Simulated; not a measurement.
**Converging the field response of a LiBr (001) film**

Which settings does the induced dipole of a LiBr (001) film need, and which can be cut?

Calculated with an electronic-structure code; plane-wave DFT, PBE, built-in PAW, in the first sound run; inputs show where later runs differ.

**1. Starting point**

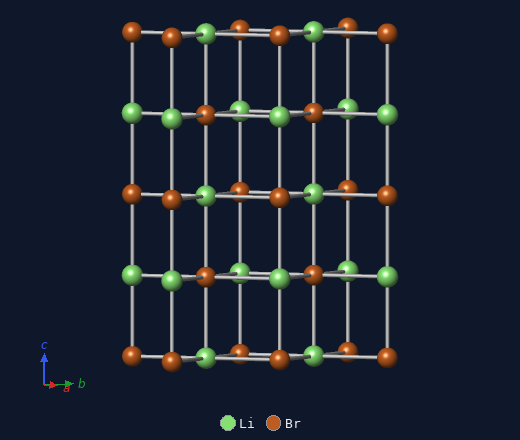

The starting structure, seen from the side, with the c axis up (lithium green, bromine orange). 1×2×1 cells are drawn. Some periodic images of atoms are drawn too.

The cell holds 10 atoms: 5 Li and 5 Br. Cell: a = 3.889 Å, b = 3.889 Å, c = 29.000 Å, α = 90.0°, β = 90.0°, γ = 90.0°. It derives from LiBr (rocksalt LiBr). Vacuum lies along c.

**2. Run, setting first choice**

The first choice: the default cutoff of 420 eV, a 8×8×1 mesh, 18 Å of vacuum, 0.1 V/Å and a tight threshold. Each later run changes one input against this one; other functionals and files bring their own cutoffs.

input.yaml

```yaml
crystal:
  lattice:
    - [3.8890873, 0.0, 0.0]
    - [0.0, 3.8890873, 0.0]
    - [0.0, 0.0, 29.0]
  atoms:
    - { symbol: Li, position: [0.5, 0.5, 0.3103448276] }
    - { symbol: Br, position: [0.0, 0.0, 0.3103448276] }
    - { symbol: Li, position: [0.0, 0.0, 0.4051724138] }
    - { symbol: Br, position: [0.5, 0.5, 0.4051724138] }
    - { symbol: Li, position: [0.5, 0.5, 0.5] }
    - { symbol: Br, position: [0.0, 0.0, 0.5] }
    - { symbol: Li, position: [0.0, 0.0, 0.5948275862] }
    - { symbol: Br, position: [0.5, 0.5, 0.5948275862] }
    - { symbol: Li, position: [0.5, 0.5, 0.6896551724] }
    - { symbol: Br, position: [0.0, 0.0, 0.6896551724] }
kpoints:
  mp_grid: { grid: [8, 8, 1] }
hamiltonian:
  xc: pbe
scf:
  occupations: { method: fixed }
  convergence: { dr2_threshold: 1.0e-10 }
efield:
  axis: 3
  dipole_correction: true
  ramp_position: 0.97
  ramp_width: 0.06
  amplitude: 0.1
output:
  write_potential: true
  write_density: true
  volumetric_format: npy
```

Run with:

```console
> dft run input.yaml --threads 4 --pin off --max-ram 6144MiB --backend cpu --events-out ev --progress --plain --runs-dir out
```

Numbers of over 12 decimals in the logs are rounded to 6 here.

Log:

```text
Engine: dft, aarch64-unknown-linux-gnu
Pseudopotentials: kind: paw
Pseudopotential: Li, paw, valence charge 3, recommended cutoff 420 eV (normal), Li.paw
Pseudopotential: Br, paw, valence charge 7, recommended cutoff 420 eV (normal), Br.paw
Functional definition: PBE
  parameter kappa = 0.804
  parameter beta = 0.066725
  exchange = pbe_x(kappa = kappa, mu = beta*pi^2/3)
  correlation = pbe_c(beta = beta)
Crystal: 10 atoms, lattice volume = 438.625 Å³
Basis set: ecut = 420 eV, 8681 PW (Γ)
Bands: 35, of which v1, the nominal top of the filled ones, is band 25 counted from 1 (24 counted from 0)
Symmetry: 8 space group operations
k-points: 15 of 64
Non-local potential: Li, projectors of the file, l = 0: 3, l = 1: 2, l = 2: 1
Non-local potential: Br, projectors of the file, l = 0: 2, l = 1: 2, l = 2: 2
PAW form: soft (Blöchl's): semilocal exchange-correlation on the pseudo side does not see the compensation charge
PAW one-centre angular grid: Li, 110 points (default); XC on 64 Gauss nodes
PAW one-centre angular grid: Br, 110 points (default); XC on 64 Gauss nodes
Initial density: superposition of atomic densities (neutral atoms: chi_scale 0, normalization atom, screened)
Initial wavefunctions: pseudopotential atomic-orbital guess
Functional: x = pbe(κ = 0.804, μ = 0.219515), c = pbe(β = 0.066725)
SCF iter   1: F=—  HF=-14954.954325 eV  |F-HF|=—  |Δ(HF+E_count)|=         —  Δρ=1.17e-2  dr2=1.66e0  ethr=3.10e-3  p=0.116 e·Å  D=4.79e-2 V/Å  ΔV_dip=-1.39 eV  dr2_dipole=2.11e-3  V_vac-E_F(+/−)=9.42/8.14 eV  ⟨swp⟩=5.9  Hψ=2243  notcnv=0  defer=106
efield: sawtooth ramp at fractional position 0.9700 (set: `efield.ramp_position`, or a place that a band, a saddle search or an elastic batch's reference lends), width 0.0600; the density the first Hamiltonian is built on has a dipole p = 0.116 e·Å; the dipole correction subtracts the counter field D = 4.79e-2 V/Å, which shifts the + side's vacuum level by -1.39 eV against the − side's; the planar-averaged density in the ramp window peaks in size at 4.0e-7 e/Å³
preconditioner: auto → Resta (q_TF=auto, 1.900 Å⁻¹)  ε∞=1.9  [insulator: Δε(μ)=5.211 eV  Ē_g=11.865 eV  n_scr=52 (ndim 8)  ℏωp=11.2 eV  f_vac=0.466  ε∞_Penn≈1.9  vacuum switching on, ρ_ref=1.0e-2 e/Å³]
SCF iter   2: F=—  HF=-14954.520235 eV  |F-HF|=—  |Δ(HF+E_count)|=   4.34e-1  Δρ=5.18e-3  dr2=2.17e-1  ethr=3.10e-3  p=0.088 e·Å  D=3.62e-2 V/Å  ΔV_dip=-1.05 eV  dr2_dipole=5.17e-6  V_vac-E_F(+/−)=7.79/6.17 eV  ⟨swp⟩=2.5  Hψ=870  notcnv=0  defer=108  κ⁻¹=1.0e0(r=1)
SCF iter   3: F=—  HF=-14954.534438 eV  |F-HF|=—  |Δ(HF+E_count)|=   1.42e-2  Δρ=2.56e-3  dr2=2.92e-2  ethr=4.34e-4  p=0.086 e·Å  D=3.53e-2 V/Å  ΔV_dip=-1.02 eV  dr2_dipole=2.30e-7  V_vac-E_F(+/−)=7.12/5.48 eV  ⟨swp⟩=2.8  Hψ=760  notcnv=0  defer=119  κ⁻¹=3.1e-2(r=2)
SCF iter   4: F=—  HF=-14954.549409 eV  |F-HF|=—  |Δ(HF+E_count)|=   1.50e-2  Δρ=5.74e-4  dr2=1.85e-3  ethr=5.84e-5  p=0.085 e·Å  D=3.51e-2 V/Å  ΔV_dip=-1.02 eV  dr2_dipole=4.77e-7  V_vac-E_F(+/−)=6.91/5.26 eV  ⟨swp⟩=3.2  Hψ=776  notcnv=0  defer=119  κ⁻¹=5.6e-3(r=3)
SCF iter   5: F=—  HF=-14954.551161 eV  |F-HF|=—  |Δ(HF+E_count)|=   1.75e-3  Δρ=1.77e-4  dr2=8.44e-5  ethr=3.69e-6  p=0.084 e·Å  D=3.48e-2 V/Å  ΔV_dip=-1.01 eV  dr2_dipole=2.75e-8  V_vac-E_F(+/−)=6.83/5.17 eV  ⟨swp⟩=2.8  Hψ=789  notcnv=0  defer=120  κ⁻¹=1.3e-4(r=4)
SCF iter   6: F=—  HF=-14954.551298 eV  |F-HF|=—  |Δ(HF+E_count)|=   1.37e-4  Δρ=5.02e-5  dr2=6.35e-6  ethr=1.69e-7  p=0.084 e·Å  D=3.48e-2 V/Å  ΔV_dip=-1.01 eV  dr2_dipole=3.56e-9  V_vac-E_F(+/−)=6.84/5.18 eV  ⟨swp⟩=2.1  Hψ=812  notcnv=0  defer=120  κ⁻¹=2.0e-5(r=5)
SCF iter   7: F=—  HF=-14954.551311 eV  |F-HF|=—  |Δ(HF+E_count)|=   1.31e-5  Δρ=1.09e-5  dr2=3.88e-7  ethr=1.27e-8  p=0.085 e·Å  D=3.49e-2 V/Å  ΔV_dip=-1.01 eV  dr2_dipole=2.73e-10  V_vac-E_F(+/−)=6.84/5.18 eV  ⟨swp⟩=2.0  Hψ=772  notcnv=0  defer=119  κ⁻¹=3.4e-7(r=6)
SCF iter   8: F=—  HF=-14954.551036 eV  |F-HF|=—  |Δ(HF+E_count)|=   2.75e-4  Δρ=2.15e-6  dr2=2.61e-8  ethr=7.75e-10  p=0.085 e·Å  D=3.49e-2 V/Å  ΔV_dip=-1.01 eV  dr2_dipole=2.22e-11  V_vac-E_F(+/−)=6.84/5.18 eV  ⟨swp⟩=2.0  Hψ=794  notcnv=0  defer=105  κ⁻¹=3.8e-8(r=7)
SCF iter   9: F=—  HF=-14954.551036 eV  |F-HF|=—  |Δ(HF+E_count)|=   1.81e-8  Δρ=8.01e-7  dr2=2.03e-9  ethr=5.22e-11  p=0.085 e·Å  D=3.49e-2 V/Å  ΔV_dip=-1.01 eV  dr2_dipole=1.69e-12  V_vac-E_F(+/−)=6.84/5.18 eV  ⟨swp⟩=2.0  Hψ=697  notcnv=0  defer=107  κ⁻¹=2.6e-9(r=8)
SCF iter  10: F=—  HF=-14954.551036 eV  |F-HF|=—  |Δ(HF+E_count)|=   2.90e-9  Δρ=1.95e-7  dr2=1.70e-10  ethr=4.05e-12  p=0.085 e·Å  D=3.49e-2 V/Å  ΔV_dip=-1.01 eV  dr2_dipole=7.74e-13  V_vac-E_F(+/−)=6.84/5.18 eV  ⟨swp⟩=2.5  Hψ=820  notcnv=0  defer=106  κ⁻¹=2.3e-9(r=8)
SCF iter  11: F=-14954.551036 eV  HF=-14954.551036 eV  |F-HF|=3.09e-11  |Δ(HF+E_count)|=  1.15e-10  Δρ=4.26e-8  dr2=5.21e-12  ethr=1.00e-12  p=0.085 e·Å  D=3.49e-2 V/Å  ΔV_dip=-1.01 eV  dr2_dipole=8.50e-14  V_vac-E_F(+/−)=6.84/5.18 eV  ⟨swp⟩=19.6  Hψ=3320  notcnv=0
SCF 1 converged in 11 iterations: F = -14954.551036 eV  dr2 = 5.21e-12
  greatest PAW one-centre occupation: 1.000 electrons in one spin orbital (limit 2), on the Li atom at site 8 (counted from 0), in its partial waves of l = 0
WARN: The output density's exchange-correlation potential varies sharply where the density is thin. Do not read a vacuum level from v_tot or v_xc, or from such a field of the output density. On a cell that repeats whose density bears no net charge and no dipole along the vacuum's axis use v_es (v_loc + v_h of the components); under efield.dipole_correction with no amplitude use v_es + v_field, which holds any externa [...]
SCF converged after 11 iterations
Stability not checked: this state was not tested for a lower state beside it, because the mixer in use, unlike msr1, does not test its closes by its own steps (another_mixer; see scf.mixing.algorithm and scf.lower_state_search)
Free energy (F): -14954.551036 eV
Harris-Foulkes:  -14954.551036 eV  (|F-HF|=3.09e-11)
Internal energy: -14954.551036 eV  (E = F + TS)
E sigma→0 (E₀):  -14954.551036 eV
Fermi energy:    -2.182294 eV
Dipole field:    D = 0.034864 V/Å  (p = 0.084510 e·Å, saw-weighted, corrected)
Work function:   not extracted (applied field tilts the vacuum); planar V_es + V_field profile in the machine report
Levels:          The Fermi level and band energies are counted from a zero that moves with the ramp; work functions are not
--- Per-component energies (eV) ---
  E_band       = -721.372825
  E_kinetic    = 776.496862
  E_local      = -22057.525091  (includes V_loc(G=0)·N_el)
  E_nonlocal   = 185.260894
  E_hartree    = 10543.225664
  E_xc         = -1378.844691
  E_vxc        = -590.366954  (∫ρ·V_xc dr)
  E_paw        = -11338.092400  (= ΣΔE_a)
  E_vpaw       = -121.684438  (= ΣTr[D̂ρ^β])
  E_aug_tail   = 0.000057  (compensation charges beyond the density's cutoff)
  E_efield     = -0.006978  (sawtooth field / dipole correction)
  E_vefield    = -0.005505  (∫n·V_field dr)
  E_ewald      = 8314.934646
  E_smearing   = -0.000000  (= −TS)
  E_closure    = 0.000000  (closes the sum)
  Σ components = -14954.551036   (vs F -14954.551036, Δ=0.00e0)
--- Band table (eV; the first three rows and the last of 15) ---
  k-point 0: bands = [... 21 lower, -2.4802, -2.3535, -2.2145, -2.2145, 2.2499, 2.7026, 3.3931, 3.7872, ... 6 higher]
  k-point 1: bands = [... 21 lower, -2.4515, -2.3956, -2.2676, -2.2007, 2.4763, 2.9467, 3.5676, 3.8784, ... 6 higher]
  k-point 2: bands = [... 21 lower, -2.4643, -2.3900, -2.3638, -2.1823, 2.9155, 3.4096, 3.8986, 4.1061, ... 6 higher]
  k-point 14: bands = [... 21 lower, -3.2940, -3.2250, -3.1228, -2.8014, 3.8427, 4.1751, 4.3888, 4.8598, ... 6 higher]
```

The job ended after 6.8 s (4 threads of Arm Neoverse V2, shared host; peak memory 0.74 GiB; 27 s of CPU time).

Reading the cycles: dr2 is the Hartree energy of the density residual (eV), the measure of convergence; HF is the Harris–Foulkes estimate of the energy, which meets the free energy F at convergence.

Numbers from this step:

- gap on the k-mesh: 4.432 eV
- dipole along the normal: 0.08451 e·Å
- equivalent conductor thickness p/(ε₀AE): 10.11 Å

Running mean over 2.75 Å of the planar mean, with the applied field; the ramp of the sawtooth is left out. Table of electron's electrostatic potential energy less the highest filled level by z:

```
z (Å)  electron's electrostatic potential energy less the highest filled level (eV)
  5.0                                                                          5.59
  7.5                                                                          2.93
 10.0                                                                        -0.904
 12.5                                                                        -0.783
 15.0                                                                        -0.716
 17.5                                                                        -0.630
 20.0                                                                        -0.687
 22.5                                                                          6.15
 25.0                                                                          6.59
```

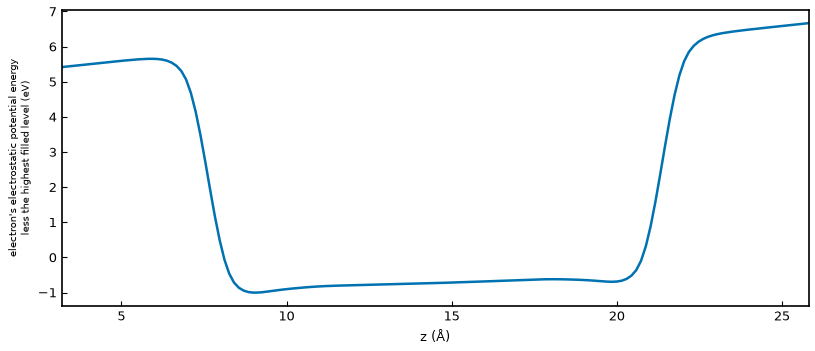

Electron's electrostatic potential energy less the highest filled level against z.

The dipole corresponds to a conductor 10.111 Å thick.

**3. Run, box 29 Å**

Changes to input.yaml since step 2:

```diff
@@ -29,2 +29,4 @@
   amplitude: 0.1
+basis:
+  ecutwfc: "250 eV"
 output:
```

Log:

```text
Warning: basis.ecutwfc = 250 eV is below the records' recommended 420 eV, and the density's cutoff is lower with it unless basis.ecutrho_ratio is high enough to keep the records' density cutoff: compare with a run at a higher cutoff
[...]
k-point 0: bands = [... 21 lower, -2.4916, -2.3638, -2.2262, -2.2262, 2.2713, 2.7355, 3.3386, 3.7653, ... 6 higher]
  k-point 1: bands = [... 21 lower, -2.4633, -2.4071, -2.2796, -2.2128, 2.4840, 2.9679, 3.5169, 3.8474, ... 6 higher]
  k-point 2: bands = [... 21 lower, -2.4766, -2.4021, -2.3752, -2.1944, 2.9170, 3.4214, 3.9341, 4.0274, ... 6 higher]
  k-point 14: bands = [... 21 lower, -3.3059, -3.2352, -3.1331, -2.8099, 3.8504, 4.1842, 4.4016, 4.8658, ... 6 higher]
[key lines of the parts left out:]
SCF converged after 11 iterations
Free energy (F): -14953.507596 eV
Fermi energy:    -2.194439 eV
Dipole field:    D = 0.034790 V/Å  (p = 0.084331 e·Å, saw-weighted, corrected)
```

Elapsed: 3.2 s, on 4 threads; peak memory 0.49 GiB; 12 s of CPU time.

The dipole corresponds to a conductor 10.089 Å thick, -0.21 % from the first choice, at 0.47 times its CPU time.

**4. Single point, box 29 Å**

Changes to input.yaml since step 3:

```diff
@@ -30,3 +30,3 @@
 basis:
-  ecutwfc: "250 eV"
+  ecutwfc: "330 eV"
 output:
```

Log:

```text
[...]
Crystal: 10 atoms, lattice volume = 438.625 Å³
Basis set: ecut = 330 eV, 5945 PW (Γ)
Bands: 35, of which v1, the nominal top of the filled ones, is band 25 counted from 1 (24 counted from 0)
Symmetry: 8 space group operations
k-points: 15 of 64
[...]
k-point 0: bands = [... 21 lower, -2.4806, -2.3540, -2.2149, -2.2149, 2.2494, 2.7029, 3.3812, 3.7759, ... 6 higher]
  k-point 1: bands = [... 21 lower, -2.4519, -2.3960, -2.2682, -2.2010, 2.4752, 2.9467, 3.5574, 3.8663, ... 6 higher]
  k-point 2: bands = [... 21 lower, -2.4647, -2.3904, -2.3643, -2.1826, 2.9141, 3.4092, 3.9005, 4.0912, ... 6 higher]
  k-point 14: bands = [... 21 lower, -3.2947, -3.2257, -3.1234, -2.8019, 3.8421, 4.1745, 4.3885, 4.8592, ... 6 higher]
[key lines of the parts left out:]
SCF converged after 11 iterations
Free energy (F): -14954.527608 eV
Fermi energy:    -2.182643 eV
Dipole field:    D = 0.034863 V/Å  (p = 0.084509 e·Å, saw-weighted, corrected)
```

Elapsed: 4.6 s, on 4 threads; peak memory 0.61 GiB; 18 s of CPU time.

The dipole corresponds to a conductor 10.110 Å thick, -0.00 % from the first choice, at 0.67 times its CPU time.

**5. Single point, box 29 Å (run 2)**

Changes to input.yaml since step 4:

```diff
@@ -30,3 +30,3 @@
 basis:
-  ecutwfc: "330 eV"
+  ecutwfc: "600 eV"
 output:
```

Log:

```text
[...]
Crystal: 10 atoms, lattice volume = 438.625 Å³
Basis set: ecut = 600 eV, 14603 PW (Γ)
Bands: 35, of which v1, the nominal top of the filled ones, is band 25 counted from 1 (24 counted from 0)
Symmetry: 8 space group operations
k-points: 15 of 64
[...]
k-point 0: bands = [... 21 lower, -2.4802, -2.3536, -2.2145, -2.2145, 2.2505, 2.7030, 3.3942, 3.7881, ... 6 higher]
  k-point 1: bands = [... 21 lower, -2.4515, -2.3957, -2.2677, -2.2007, 2.4771, 2.9471, 3.5685, 3.8794, ... 6 higher]
  k-point 2: bands = [... 21 lower, -2.4643, -2.3900, -2.3639, -2.1823, 2.9163, 3.4102, 3.8984, 4.1073, ... 6 higher]
  k-point 14: bands = [... 21 lower, -3.2943, -3.2252, -3.1229, -2.8015, 3.8428, 4.1752, 4.3886, 4.8599, ... 6 higher]
[key lines of the parts left out:]
SCF converged after 11 iterations
Free energy (F): -14954.554735 eV
Fermi energy:    -2.182312 eV
Dipole field:    D = 0.034865 V/Å  (p = 0.084513 e·Å, saw-weighted, corrected)
```

Run time: 11 s. Hardware: 4 threads; peak memory 1.1 GiB; 45 s of CPU time.

The dipole corresponds to a conductor 10.111 Å thick, +0.00 % from the first choice, at 1.7 times its CPU time.

**6. Run, box 29 Å (run 2)**

Changes to input.yaml since step 5:

```diff
@@ -17,3 +17,3 @@
 kpoints:
-  mp_grid: { grid: [8, 8, 1] }
+  mp_grid: { grid: [1, 1, 1] }
 hamiltonian:
@@ -29,4 +29,2 @@
   amplitude: 0.1
-basis:
-  ecutwfc: "600 eV"
 output:
```

Log:

```text
[...]
Crystal: 10 atoms, lattice volume = 438.625 Å³
Basis set: ecut = 420 eV, 8681 PW (Γ)
Bands: 35, of which v1, the nominal top of the filled ones, is band 25 counted from 1 (24 counted from 0)
Symmetry: 8 space group operations
k-points: 1
[...]
Internal energy: -14944.031313 eV  (E = F + TS)
E sigma→0 (E₀):  -14944.031313 eV
Fermi energy:    -2.058230 eV
Dipole field:    D = 0.037000 V/Å  (p = 0.089688 e·Å, saw-weighted, corrected)
Work function:   not extracted (applied field tilts the vacuum); planar V_es + V_field profile in the machine report
[...]
--- Band table (eV) ---
  k-point 0: bands = [... 21 lower, -2.3157, -2.2780, -2.0582, -2.0582, 2.2959, 2.7214, 3.4791, 3.8762, ... 6 higher]
[key lines of the parts left out:]
SCF converged after 11 iterations
Free energy (F): -14944.031313 eV
```

Wall time 0.67 s (4 threads); peak memory 0.37 GiB; 2.1 s of CPU time.

The dipole corresponds to a conductor 10.730 Å thick, +6.13 % from the first choice, at 0.079 times its CPU time.

**7. Single point, box 29 Å (run 3)**

Changes to input.yaml since step 6:

```diff
@@ -17,3 +17,3 @@
 kpoints:
-  mp_grid: { grid: [1, 1, 1] }
+  mp_grid: { grid: [2, 2, 1] }
 hamiltonian:
```

Log:

```text
[...]
Crystal: 10 atoms, lattice volume = 438.625 Å³
Basis set: ecut = 420 eV, 8681 PW (Γ)
Bands: 35, of which v1, the nominal top of the filled ones, is band 25 counted from 1 (24 counted from 0)
Symmetry: 8 space group operations
k-points: 3 of 4
[...]
--- Band table (eV) ---
  k-point 0: bands = [... 21 lower, -2.3843, -2.2734, -2.1245, -2.1245, 2.2812, 2.7313, 3.4120, 3.8177, ... 6 higher]
  k-point 1: bands = [... 21 lower, -2.4170, -2.3517, -2.2681, -2.1627, 3.4781, 3.6556, 3.9233, 4.1220, ... 6 higher]
  k-point 2: bands = [... 21 lower, -3.2301, -3.1640, -3.0162, -2.7055, 3.8685, 4.1930, 4.4187, 4.8764, ... 6 higher]
[key lines of the parts left out:]
SCF converged after 11 iterations
Free energy (F): -14953.444976 eV
Fermi energy:    -2.124493 eV
Dipole field:    D = 0.035331 V/Å  (p = 0.085643 e·Å, saw-weighted, corrected)
```

Elapsed: 1.1 s, on 4 threads; peak memory 0.55 GiB.

The dipole corresponds to a conductor 10.246 Å thick, +1.34 % from the first choice, at 0.14 times its CPU time.

**8. Single point, box 29 Å (run 4)**

Changes to input.yaml since step 7:

```diff
@@ -17,3 +17,3 @@
 kpoints:
-  mp_grid: { grid: [2, 2, 1] }
+  mp_grid: { grid: [4, 4, 1] }
 hamiltonian:
```

Log:

```text
[...]
Crystal: 10 atoms, lattice volume = 438.625 Å³
Basis set: ecut = 420 eV, 8681 PW (Γ)
Bands: 35, of which v1, the nominal top of the filled ones, is band 25 counted from 1 (24 counted from 0)
Symmetry: 8 space group operations
k-points: 6 of 16
[...]
k-point 0: bands = [... 21 lower, -2.4762, -2.3501, -2.2107, -2.2107, 2.2512, 2.7040, 3.3940, 3.7885, ... 6 higher]
  k-point 1: bands = [... 21 lower, -2.4607, -2.3860, -2.3602, -2.1784, 2.9165, 3.4107, 3.9011, 4.1070, ... 6 higher]
  k-point 2: bands = [... 21 lower, -2.5042, -2.4290, -2.3457, -2.2679, 3.4422, 3.6039, 3.8939, 4.0666, ... 6 higher]
  k-point 5: bands = [... 21 lower, -3.2912, -3.2222, -3.1188, -2.7976, 3.8439, 4.1761, 4.3903, 4.8609, ... 6 higher]
[key lines of the parts left out:]
SCF converged after 11 iterations
Free energy (F): -14954.531577 eV
Fermi energy:    -2.178376 eV
Dipole field:    D = 0.034871 V/Å  (p = 0.084528 e·Å, saw-weighted, corrected)
```

Wall time 2.5 s (4 threads); peak memory 0.6 GiB.

The dipole corresponds to a conductor 10.113 Å thick, +0.02 % from the first choice, at 0.36 times its CPU time.

**9. Run, box 29 Å (run 3)**

Changes to input.yaml since step 8:

```diff
@@ -17,3 +17,3 @@
 kpoints:
-  mp_grid: { grid: [4, 4, 1] }
+  mp_grid: { grid: [16, 16, 1] }
 hamiltonian:
```

Log:

```text
[...]
Crystal: 10 atoms, lattice volume = 438.625 Å³
Basis set: ecut = 420 eV, 8681 PW (Γ)
Bands: 35, of which v1, the nominal top of the filled ones, is band 25 counted from 1 (24 counted from 0)
Symmetry: 8 space group operations
k-points: 45 of 256
[...]
k-point 0: bands = [... 21 lower, -2.4802, -2.3535, -2.2145, -2.2145, 2.2499, 2.7026, 3.3931, 3.7872, ... 6 higher]
  k-point 1: bands = [... 21 lower, -2.4726, -2.3075, -2.2715, -2.2107, 2.3137, 2.7692, 3.4389, 3.8140, ... 6 higher]
  k-point 2: bands = [... 21 lower, -2.4515, -2.3957, -2.2676, -2.2007, 2.4763, 2.9467, 3.5676, 3.8784, ... 6 higher]
  k-point 44: bands = [... 21 lower, -3.2941, -3.2250, -3.1228, -2.8014, 3.8427, 4.1751, 4.3888, 4.8598, ... 6 higher]
[key lines of the parts left out:]
SCF converged after 11 iterations
Free energy (F): -14954.551065 eV
Fermi energy:    -2.182307 eV
Dipole field:    D = 0.034864 V/Å  (p = 0.084510 e·Å, saw-weighted, corrected)
```

Elapsed: 21 s, on 4 threads; peak memory 1.1 GiB; 84 s of CPU time.

The dipole corresponds to a conductor 10.111 Å thick, +0.00 % from the first choice, at 3.2 times its CPU time.

(Part 1 of 3 ends here.)

[Logs are printed without paths, hosts, clocks, repeated set-up lines and the standing remarks that a program may print on its own settings, such as how far it seeks lower states.]

[Hosts, paths, dates, database ids (printed as entryN), source tags and the programs' standing remarks are cut or masked in the printed files.]

[Maps of the electrostatic potential energy from the program leave out the sawtooth potential of an applied field or a dipole correction, so their vacuum need not be flat; planar profiles and work functions include it.]
